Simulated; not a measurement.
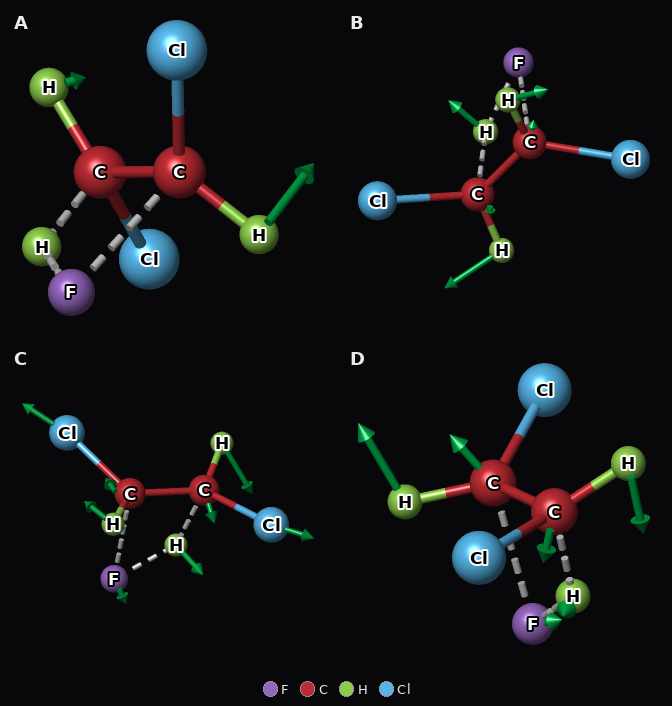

4 normal modes of one molecule or complex, as arrows. Broken sticks mark bonds that form or break. Harmonic vibrations computed with RKS PBE0-D4/def2-TZVP at a stationary point of the same level. It is a saddle point of order 1.

**Match the panels to the wavenumbers 344 cm⁻¹, 521 cm⁻¹, 1007 cm⁻¹, 1253 cm⁻¹.**

A: 1007 cm⁻¹
B: 1253 cm⁻¹
C: 344 cm⁻¹
D: 521 cm⁻¹

The PBE0-D4/def2-TZVP vibrational analysis behind this (8 atoms in its input) took 82 s on 4 threads (processor not recorded). The program was a development build.
